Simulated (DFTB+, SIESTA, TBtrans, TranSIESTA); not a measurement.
# Green-function transport: Li chain with one bond drawn out by 0.8 Å, part 2 of 3

A study of how the conductance of Li chain with one bond drawn out by 0.8 Å changes with the level of theory. The current runs along the third cell vector; the first and last atoms are layers of the leads.

SIESTA 5.4.2, TranSIESTA 5.4.2, TBtrans 5.4.2, DFTB+ 25.1 and DFTB+ 25.1, with a numpy script; PBE, numerical atomic orbitals (DZP), PseudoDojo norm-conserving files converted to PSML; other levels are named step by step (the session's first sound run).

So far. Step 2 (Bulk run of the lead): SIESTA lists orbital radii in bohr. The longest on the lead's atoms, 8.99 bohr, is 4.76 Å, so two such orbitals overlap up to 9.51 Å; the nearest atoms of layers two apart are 11.80 Å apart. The projectors of the pseudopotentials let the Hamiltonian reach a little farther than the overlap. Step 3 (Self-consistent junction, 0 V, case PBE, DZP): The open region is not held to a fixed charge; it ends 0.0071 electron over neutrality, which is small.

### 4. Transmission at zero bias, case PBE, DZP

This step: PBE, numerical atomic orbitals (DZP), PseudoDojo norm-conserving files converted to PSML; open system by non-equilibrium Green functions (TBtrans 5.4.2).

With the Hamiltonian fixed, the transmission follows on an energy grid along the real axis; no further self-consistency is needed.

Input file TBT.fdf:

```
TS.Voltage 0 eV
%block TBT.k
  1 0 0 0.0
  0 1 0 0.0
  0 0 1 0.0
%endblock TBT.k
%block TBT.Contour.line
  from -2.0125 eV to 2.0125 eV
  delta 0.025 eV
  method mid-rule
%endblock TBT.Contour.line
TBT.T.Bulk true
TBT.DOS.Gf true
TBT.T.Eig 3
TBT.Elecs.Eta 0.0001 eV
TBT.DOS.A true
TBT.Current.Orb true
%include DEV.fdf
```

Command:

```console
OMP_NUM_THREADS=1 tbtrans TBT.fdf > dzp.tbt0.out
```

The program printed:

```text
[set-up: chosen lines alone; mixer, timer, moment and ruler lines and repeats of a warning are left out throughout]
                           *  WELCOME TO TBtrans  *
reinit: Reading from file TBT.fdf
reinit: System Label: DEV
tbt: Number of transport k-points = 1
tbt: Electronic temperature (reference)             =  300.0000 K
tbt: No applied bias
tbt:           >> Electrodes <<
tbt: >> Left
tbt:   Chemical shift                               =    0.000000 eV
tbt:   Electronic temperature                       =  300.000000 K
tbt:   Electrode self-energy imaginary Eta          =  0.1000E-03 eV
tbt: >> Right
tbt:   Chemical shift                               =    0.000000 eV
tbt:   Electronic temperature                       =  300.000000 K
tbt:   Electrode self-energy imaginary Eta          =  0.1000E-03 eV
ts:              >> TBtrans contour <<
 Left principal cell is perfect!
 Right principal cell is perfect!
Region (4): [A]-device
  [ 4 -- 7 ]
  [ 1 -- 3 ]
  [ 4 -- 5 ]
  [ 8 -- 10 ]
  [ 6 -- 7 ]
Region (3): [TRI] device region
tbt: [memory] sum of electrode and sparse: 142.812 kB
tbt: Estimated file size of DEV.TBT.nc: 671.012 kB
[...]
Currents (ensure entire Fermi function window):
Left -> Right, V [V] / I [A]:  0.00000     V /  0.00000     A
Left -> Right, V [V] / P [W]:  0.00000     V /  0.00000     W
```

Run time: 0.86 s. Hardware: 1 MPI rank of Intel Xeon 6975P-C (Granite Rapids), shared host; peak memory 0.19 GiB.

This step gave:

```
transmission at the Fermi level : 0.9104
open channels of the lead       : 0.9995
conductance                     : 0.9101 G₀
thermopower                     : -1.083 μV/K
```

One spin; set to 0 where a lead has no channel. Table of transmission by energy, zero at the Fermi level:

```csv
energy (eV),transmission
-2.000,0
-1.800,0
-1.600,0
-1.400,0
-1.200,0
-1.000,0
-0.800,0
-0.600,0.631
-0.400,0.801
-0.200,0.875
0.000,0.910
0.200,0.933
0.400,0.953
0.600,0.975
0.800,0.995
0.925,1.000
1.000,0.998
1.200,0.949
1.400,0.724
1.600,1.38
1.800,1.60
2.000,1.64
```

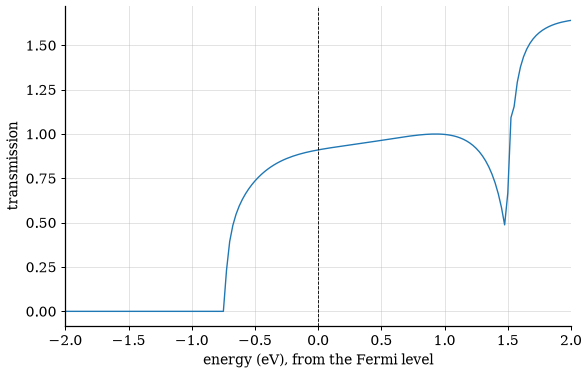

Transmission, plotted against energy.

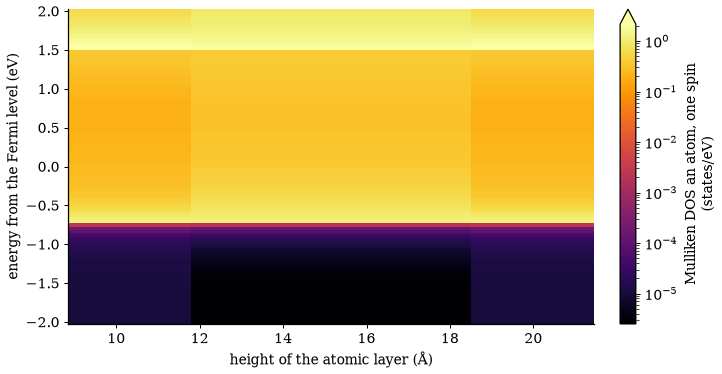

Mulliken DOS an atom, one spin over height of the atomic layer and energy from the Fermi level.

One spin. Table of open channels of the lead by energy, zero at the Fermi level:

```csv
energy (eV),open channels of the lead
-0.800,9.5e-8
-0.600,0.999
-0.400,0.999
-0.200,0.999
0.000,0.999
0.200,1.000
0.400,1.000
0.600,1.000
0.800,1.000
1.000,1.000
1.200,1.000
1.400,0.999
1.600,2.00
1.800,2.00
2.000,2.00
```

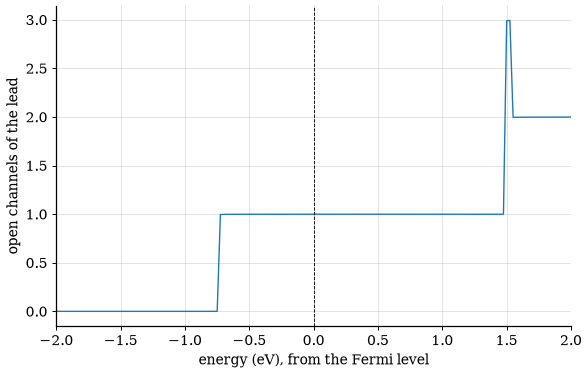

Open channels of the lead, plotted against energy.

The density of states, device has structure finer than the step of the table below, so its rows give means over 0.2 eV, whole bins alone (the curve runs from -2 to 2 eV). Peaks (eV: height): -0.70: 4.69, 1.52: 9.36.

One spin; device region. The density of states, device by energy, zero at the Fermi level; means over each step:

```csv
energy (eV),"density of states, device (states/eV)"
-1.0,7.3e-5
-0.8,0.851
-0.6,3.53
-0.4,2.11
-0.2,1.56
0.0,1.30
0.2,1.15
0.4,1.06
0.6,1.02
0.8,1.04
1.0,1.13
1.2,1.31
1.4,1.88
1.6,6.93
1.8,4.33
```

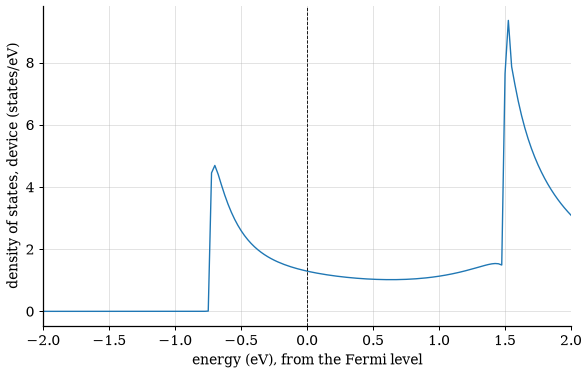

Density of states, device, plotted against energy.

Eigenchannel transmission against energy, zero at the Fermi level:

```csv
energy (eV),channel 1,channel 2,channel 3
-0.7500,8.0e-7,0,0
-0.5000,0.735,1.3e-14,0
-0.2500,0.861,0,0
0.0000,0.910,0,0
0.2500,0.938,0,0
0.5000,0.964,0,0
0.7500,0.991,0,0
1.0000,0.998,2.0e-13,2.0e-13
1.2500,0.919,1.6e-11,1.6e-11
1.5000,0.360,0.153,0.153
1.7500,0.786,0.786,1.6e-9
2.0000,0.820,0.820,1.9e-10
```

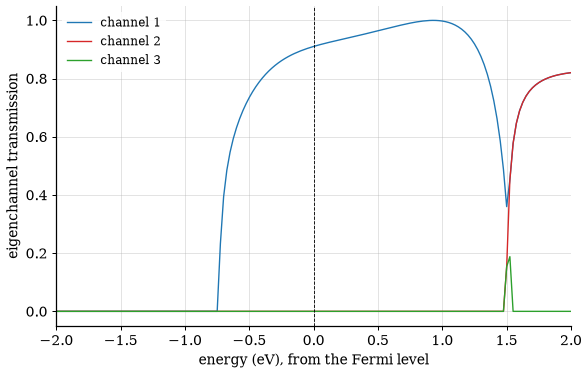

Eigenchannel transmission against energy.

The conductance is 0.910 G0. At the Fermi level one eigenchannel carries it, with T = 0.91. By hand: With G0 = 2e²/h = 77.48 µS, G = 0.910 × 77.48 µS = 70.5 µS, a resistance of 14.2 kΩ. Mott's formula S = −(π²k²T/3e) d ln T/dE has the factor 7.33 µV/K × eV at 300 K; T(−0.05 eV) = 0.9034 and T(+0.05 eV) = 0.9166 give a slope of 0.145 per eV and S ≈ -1.06 µV/K, against -1.08 from the full integral. The shot noise follows from the channels: F = ΣT(1 − T)/ΣT = 0.0816 / 0.910 = 0.090.

### 5. Self-consistent junction, 0 V, case basis SZP

This step: PBE, numerical atomic orbitals (SZP), PseudoDojo norm-conserving files converted to PSML; open system by non-equilibrium Green functions (TranSIESTA 5.4.2).

Changed here: basis SZP. A smaller basis is cheaper as a rule and a larger one more complete; the conductance shows what that is worth. The electrode was run again at this level first.

Input file DEV.fdf:

```
SystemLabel DEV
NumberOfAtoms 10
NumberOfSpecies 1
%block ChemicalSpeciesLabel
  1 3 Li
%endblock ChemicalSpeciesLabel
LatticeConstant 1.0 Ang
%block LatticeVectors
  9.000000 0.000000 0.000000
  0.000000 9.000000 0.000000
  0.000000 0.000000 30.300000
%endblock LatticeVectors
AtomicCoordinatesFormat Ang
%block AtomicCoordinatesAndAtomicSpecies
  4.500000 4.500000 1.475000 1
  4.500000 4.500000 4.425000 1
  4.500000 4.500000 7.375000 1
  4.500000 4.500000 10.325000 1
  4.500000 4.500000 13.275000 1
  4.500000 4.500000 17.025000 1
  4.500000 4.500000 19.975000 1
  4.500000 4.500000 22.925000 1
  4.500000 4.500000 25.875000 1
  4.500000 4.500000 28.825000 1
%endblock AtomicCoordinatesAndAtomicSpecies
XC.Functional GGA
XC.Authors PBE
PAO.BasisSize SZP
PAO.EnergyShift 0.01 Ry
PAO.SplitNorm 0.15
Mesh.Cutoff 300 Ry
ElectronicTemperature 300 K
Spin non-polarized
MaxSCFIterations 200
SCF.MustConverge true
SCF.DM.Tolerance 0.002
SCF.H.Tolerance 0.03 eV
TS.SCF.DM.Tolerance 0.0001
TS.SCF.H.Tolerance 2.205e-04 Ry
SCF.Mixer.Method Pulay
SCF.Mixer.Weight 0.1
SCF.Mixer.History 10
WriteMullikenPop 1
PAO.Polarization.NonPerturbative true
%block kgrid.MonkhorstPack
  1 0 0 0.0
  0 1 0 0.0
  0 0 5 0.0
%endblock kgrid.MonkhorstPack
%block TS.Elecs
  Left
  Right
%endblock TS.Elecs
%block TS.Elec.Left
  HS ELEC.TSHS
  chemical-potential Left
  semi-inf-direction -A3
  electrode-position 1
  bulk true
  Eta 0.0001 eV
  Out-of-core true
  tbt.Out-of-core false
%endblock TS.Elec.Left
%block TS.Elec.Right
  HS ELEC.TSHS
  chemical-potential Right
  semi-inf-direction +A3
  electrode-position end -1
  bulk true
  Eta 0.0001 eV
  Out-of-core true
  tbt.Out-of-core false
%endblock TS.Elec.Right
%block TS.ChemPots
  Left
  Right
%endblock TS.ChemPots
%block TS.ChemPot.Left
  mu V/2
  contour.eq
    begin
      C-Left
      T-Left
    end
%endblock TS.ChemPot.Left
%block TS.Contour.C-Left
  part circle
  from -70.0 eV + V/2 to -10 kT + V/2
  points 40
  method g-legendre
%endblock TS.Contour.C-Left
%block TS.Contour.T-Left
  part tail
  from prev to inf
  points 10
  method g-fermi
%endblock TS.Contour.T-Left
%block TS.ChemPot.Right
  mu -V/2
  contour.eq
    begin
      C-Right
      T-Right
    end
%endblock TS.ChemPot.Right
%block TS.Contour.C-Right
  part circle
  from -70.0 eV - V/2 to -10 kT - V/2
  points 40
  method g-legendre
%endblock TS.Contour.C-Right
%block TS.Contour.T-Right
  part tail
  from prev to inf
  points 10
  method g-fermi
%endblock TS.Contour.T-Right
TS.Elecs.Neglect.Principal true
TS.Contours.Eq.Pole 2.5 eV
%block TS.Contours.nEq
  neq
%endblock TS.Contours.nEq
%block TS.Contour.nEq.neq
  part line
  from -|V|/2 - 5 kT to |V|/2 + 5 kT
  delta 0.02 eV
  method mid-rule
%endblock TS.Contour.nEq.neq
Diag.ParallelOverK true
SaveElectrostaticPotential true
DM.UseSaveDM true
SolutionMethod transiesta
TS.Voltage 0 eV
TS.SCF.dQ.Converge false
TS.Contours.nEq.Eta 0.005 eV
```

Command:

```console
OMP_NUM_THREADS=1 siesta DEV.fdf > szp.scf0.out
```

The program printed:

```text
[...]
initatomlists: Number of atoms, orbitals, and projectors:     10    50    80
siesta: k-grid: Number of k-points = 3
ts: Voltage                                         =    0.0000 Volts
Attempting to read DM, EDM from TSDE file... Failed...
Attempting to read DM from file... Failed...
InitMesh: MESH = 96 x 96 x 320 = 2949120
[...]
iscf     Eharris(eV)        E_KS(eV)     FreeEng(eV)     dDmax    Ef(eV) dHmax(eV)
[...]
ts-scf:    5    -2031.777223    -2031.775974    -2031.775974  0.000185 -3.475250  0.001387
[...]
ts-q:    11.502     8.490     0.502     8.490     0.502  0.643E-02
ts-scf:    8    -2031.775230    -2031.775142    -2031.775142  0.000003 -3.475250  0.000187
[...]
SCF Convergence by DM+H criterion
max |DM_out - DM_in|         :     0.0000031900
max |H_out - H_in|      (eV) :     0.0001870474
     Q(TS) - Q(dev)          :     0.0064281757
SCF cycle converged after 8 iterations
Total charge                  [Q]  :     30.00643
Excess charge                [dQ]  :  6.42818E-03
siesta:         Total =   -1946.576137
siesta:         Fermi =      -3.475250
dhscf: Vacuum level (max, mean) =   -0.077905   -0.117859 eV
Job completed
```

Elapsed: 74 s, on 1 MPI rank; peak memory 0.55 GiB.

Numbers from this step:

* orbitals: 50
* excess charge of the open region: 0.00643 e

The open region is not held to a fixed charge; it ends 0.0064 electron over neutrality, which is small.

### 6. T(E) at 0 V, case basis SZP

This step: PBE, numerical atomic orbitals (SZP), PseudoDojo norm-conserving files converted to PSML; open system by non-equilibrium Green functions (TBtrans 5.4.2).

TBT.fdf is that of step 4.

Command:

```console
OMP_NUM_THREADS=1 tbtrans TBT.fdf > szp.tbt0.out
```

The program printed:

```text
[set-up: chosen lines alone; mixer, timer, moment and ruler lines and repeats of a warning are left out throughout]
                           *  WELCOME TO TBtrans  *
reinit: Reading from file TBT.fdf
reinit: System Label: DEV
tbt: Number of transport k-points = 1
tbt: Electronic temperature (reference)             =  300.0000 K
tbt: No applied bias
tbt:           >> Electrodes <<
tbt: >> Left
tbt:   Chemical shift                               =    0.000000 eV
tbt:   Electronic temperature                       =  300.000000 K
[...]
tbt:   Electronic temperature                       =  300.000000 K
tbt:   Electrode self-energy imaginary Eta          =  0.1000E-03 eV
ts:              >> TBtrans contour <<
 Left principal cell is perfect!
 Right principal cell is perfect!
Region (4): [A]-device
  [ 4 -- 7 ]
  [ 1 -- 3 ]
  [ 4 -- 5 ]
  [ 8 -- 10 ]
  [ 6 -- 7 ]
Region (3): [TRI] device region
tbt: [memory] sum of electrode and sparse: 119.219 kB
tbt: Estimated file size of DEV.TBT.nc: 569.707 kB
[...]
Currents (ensure entire Fermi function window):
Left -> Right, V [V] / I [A]:  0.00000     V /  0.00000     A
Left -> Right, V [V] / P [W]:  0.00000     V /  0.00000     W
```

The job ended after 0.8 s (1 MPI rank; peak memory 0.19 GiB).

One spin; set to 0 where a lead has no channel. The transmission by energy, zero at the Fermi level:

```csv
energy (eV),transmission
-2.0000,0
-1.7500,0
-1.5000,0
-1.2500,0
-1.0000,0
-0.7500,0
-0.5000,0.732
-0.2500,0.857
0.0000,0.907
0.2500,0.935
0.5000,0.962
0.7500,0.989
0.9500,1.000
1.0000,0.998
1.2500,0.915
1.5000,0.769
1.7500,1.55
2.0000,1.63
```

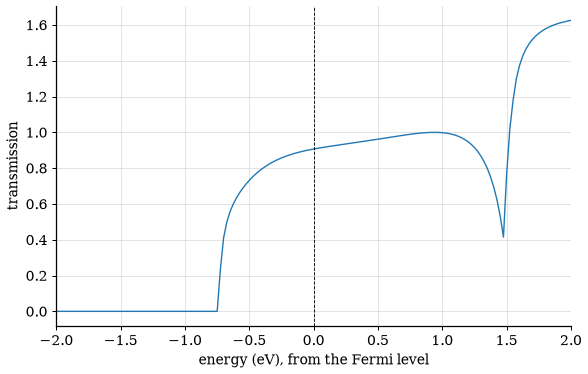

Transmission against energy.

The conductance is 0.907 G0, within 0.5 % of that of the case PBE, DZP. At the Fermi level one eigenchannel carries it, with T = 0.91.

### 7. The junction as a periodic cell, case GFN1-xTB

This step: GFN1-xTB Hamiltonian of the periodic cell between leads' self-energies (DFTB+ 25.1).

Changed here: GFN1-xTB. A cheaper Hamiltonian on the same geometry shows what the approximation costs. The periodic cell gives self-consistent charges, from which the Hamiltonian is then written out; one principal layer of the lead was run in the same way.

Input file dftb_in.hsd:

```
Geometry = GenFormat {
  <<< "geo.gen"
}
Hamiltonian = xTB {
  Method = "GFN1-xTB"
  SccTolerance = 1e-06
  MaxSccIterations = 300
  Mixer = Broyden {
    MixingParameter = 0.1
  }
  Filling = Fermi {
    Temperature [K] = 300
  }
  KPointsAndWeights = SupercellFolding {
    1 0 0
    0 1 0
    0 0 2
    0.0 0.0 0.0
  }
}
Options {
  WriteChargesAsText = Yes
}
Analysis {
  MullikenAnalysis = Yes
  PrintForces = Yes
}
ParserOptions {
  ParserVersion = 14
}
```

Input file geo.gen:

```
10 S
  Li
   1 1     4.500000     4.500000     1.475000
   2 1     4.500000     4.500000     4.425000
   3 1     4.500000     4.500000     7.375000
   4 1     4.500000     4.500000    10.325000
   5 1     4.500000     4.500000    13.275000
   6 1     4.500000     4.500000    17.025000
   7 1     4.500000     4.500000    19.975000
   8 1     4.500000     4.500000    22.925000
   9 1     4.500000     4.500000    25.875000
  10 1     4.500000     4.500000    28.825000
  0.0 0.0 0.0
  9.000000 0.000000 0.000000
  0.000000 9.000000 0.000000
  0.000000 0.000000 30.300000
```

Command:

```console
OMP_NUM_THREADS=1 dftb+ > dftb.out
```

The program printed:

```text
|  DFTB+ development version (commit: a23bfb2)
[...]
WARNING!
-> Dipole printed for extended system : value printed is not well defined
[...]
Mode:                        Static calculation
Self consistent charges:     Yes
SCC-tolerance:                 0.100000E-05
Max. scc iterations:                    300
[...]
Electronic solver:           Relatively robust
Mixer:                       Broyden mixer
[...]
-> parametrization:          GFN1-xTB
-> repulsion:                Yes
-> dispersion:               Yes
-> halogen bonding:          Yes
-> electrostatics:           Yes
   -> isotropic:             Yes
   -> anisotropic:           No
   -> third-order:           Yes
[...]
Included shells:            Li:  s, p
[...]
***  Geometry step: 0
 iSCC Total electronic   Diff electronic      SCC error
    1   -0.37073611E+01    0.00000000E+00    0.49442107E+00
    2   -0.37167393E+01   -0.37073611E+01    0.36027707E+00
    3   -0.36851601E+01   -0.93781339E-02    0.40641304E+00
    4   -0.37194950E+01    0.31579156E-01    0.74251890E-01
    5   -0.37229433E+01   -0.34334872E-01    0.52012998E-01
    6   -0.37242543E+01   -0.34483407E-02    0.12396189E-01
    7   -0.37242793E+01   -0.13109470E-02    0.10624634E-01
    8   -0.37242738E+01   -0.24993197E-04    0.15636381E-02
    9   -0.37242659E+01    0.54769932E-05    0.30483298E-02
   10   -0.37242738E+01    0.79182008E-05    0.49060175E-03
   11   -0.37242730E+01   -0.79250149E-05    0.33839712E-03
   12   -0.37242731E+01    0.76320953E-06    0.34214801E-04
   13   -0.37242730E+01   -0.28465702E-07    0.29554434E-04
   14   -0.37242730E+01    0.86497267E-08    0.12367613E-05
[...]
15   -0.37242730E+01    0.60067211E-07    0.14191060E-06
Total Energy:                       -3.7254064948 H         -101.3735 eV
Extrapolated to 0K:                 -3.7258641886 H         -101.3859 eV
Total Mermin free energy:           -3.7263218823 H         -101.3984 eV
```

Numbers from this step:

```yaml
fermi_energy: -9.854 eV
```

(Continued in part 3 of 3.)

[Logs are printed without paths, hosts, clocks, repeated set-up lines and the standing remarks that a program may print on its own settings, such as how far it seeks lower states.]

[Hosts, paths, dates, database ids (printed as entryN), source tags and the programs' standing remarks are cut or masked in the printed files.]

[The hand estimate by Mott's formula is printed only where it lies within 25 % of the full integral.]
